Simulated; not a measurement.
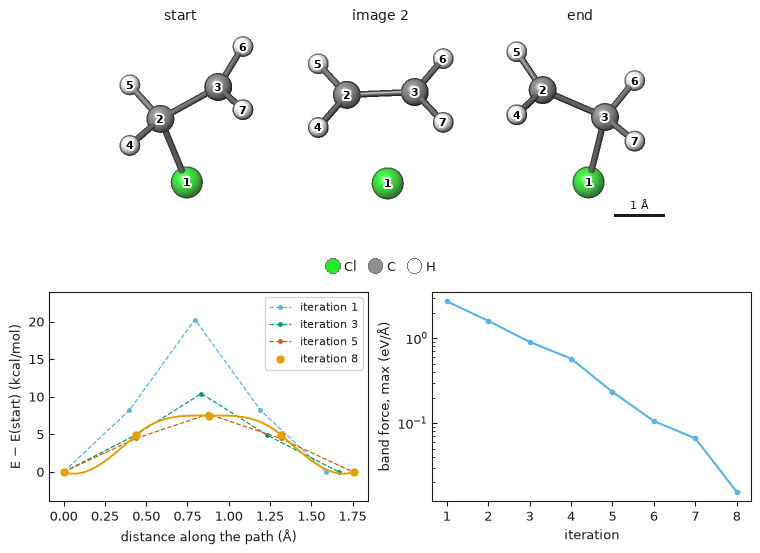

A nudged-elastic-band calculation for C₂H₄Cl (multiplicity 2). Images are numbered from 0 (start) to 4 (end). The plot follows the band through its iterations. A ball-and-stick model, seen from a free direction.

These are results of an electronic-structure code, UKS PBE-D4/def2-SVP, not measurements. Run with 3 movable images; climbing image.

> Judge this run.

The run is converged, with reservations. The band converged in 8 iterations. The largest component of the band force went from 2.7 to 0.015 eV/Å. The climbing image converged on the top of the path. Its curvatures weren't checked. The largest force component is 0.65 eV/Å at the start and 0.66 eV/Å at the end; unless such forces sit on atoms held in place, that end is no minimum, and the barrier measured from it can be far off. The first iteration put the highest image at 20.3 kcal/mol. The barrier is about 7.5 kcal/mol in both directions, with image 2 at the top; the ends have the same energy.

The run behind this (7 atoms in its input) took 39 s (wall time) on 2 threads (processor not recorded). The command was `dft run in.yaml --threads 2 --pin off --events-out ev --progress --plain --max-ram 4352MiB`. The program was a development build.
